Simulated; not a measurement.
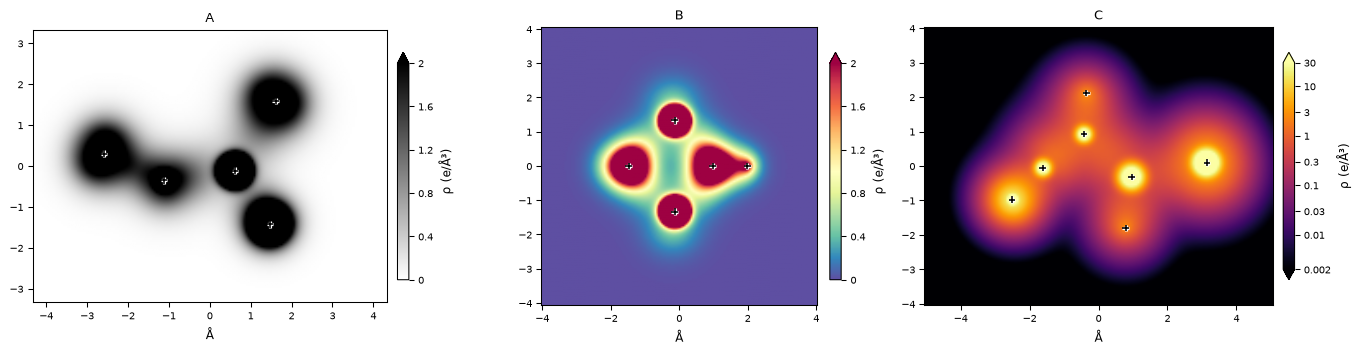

The total electron density of 3 systems, each on a plane through atoms (crosses mark nuclei in the plane).

The calculation used an electronic-structure code, isolated molecule in a Gaussian basis; Kohn-Sham density functional theory, functional PBE0.

System 1: B₂BrFH₂Si (SMILES F[B+]B[SiH-]Br), the molecular plane. Geometry: B3LYP-D3(BJ)/def2-SVP.

```xyz
7

B    -0.1307    0.5491   -0.9094
B     0.9912    0.4479   -1.9727
Br   -0.6257   -1.5954    2.0198
F     1.9682    0.2482   -2.7736
Si    0.3761   -0.8805    0.1651
H    -1.0584    1.2923   -0.7718
H     1.5494   -1.7648   -0.0723
```

System 2: CCl₂FSi (charge +1, triplet), the molecular plane. Geometry: B3LYP/6-31G*.

```xyz
5

C     0.0820    0.5936   -0.8415
Cl   -1.7255    0.8202    1.9701
Cl    0.0377    1.7633   -1.9460
F     0.1168   -1.4130    1.1230
Si   -0.4685   -0.0221    0.7051
```

System 3: H₇N₂Si₂ (charge +1), the plane of atoms Si4, N1 and H5. Geometry: r2SCAN-D4/def2-SVP.

```yaml
atoms:
  - { symbol: N, position_ang: [1.2119, -2.3767, 1.6139] }
  - { symbol: N, position_ang: [0.6294, -0.8739, -0.2395] }
  - { symbol: Si, position_ang: [1.6794, -2.4433, -0.0524] }
  - { symbol: Si, position_ang: [0.2203, -0.9568, 1.6115] }
  - { symbol: H, position_ang: [1.4532, -2.9992, 2.3816] }
  - { symbol: H, position_ang: [1.0836, -3.4974, -0.9026] }
  - { symbol: H, position_ang: [3.0770, -2.1033, -0.3990] }
  - { symbol: H, position_ang: [-0.1770, -0.9571, -0.8724] }
  - { symbol: H, position_ang: [1.1423, -0.0346, -0.5396] }
  - { symbol: H, position_ang: [0.7513, 0.2661, 2.2531] }
  - { symbol: H, position_ang: [-1.2428, -1.1273, 1.7503] }
```

### Match each panel to its system.

Panel A is system 2, CCl₂FSi: the plane holds C, Cl, F and Si. Si–F (1.57 Å): the density is about 1.3 e/Å³ at the midpoint. Panel B is system 3, H₇N₂Si₂: the plane holds N, Si and H. Si–N (1.73 Å): ρ at the midpoint is about 1.1 e/Å³. Panel C is system 1, B₂BrFH₂Si: the plane holds B, Br, F, Si and H. B–F (1.28 Å): ρ at the midpoint is about 2.5 e/Å³.

Run times: 3 timed runs behind this (inputs of 5 to 11 atoms) needed 9.9 to 21 s of wall time each, on 1 to 2 threads of Intel Xeon Platinum 8259CL (Skylake/Cascade Lake). Launch command of the longest: `dft run input.yaml --threads 1 --pin off --max-ram 2610MiB --events-out events.jsonl --progress --plain --runs-dir runs`. The hosts were shared, so the times are rough. The program was a development build.
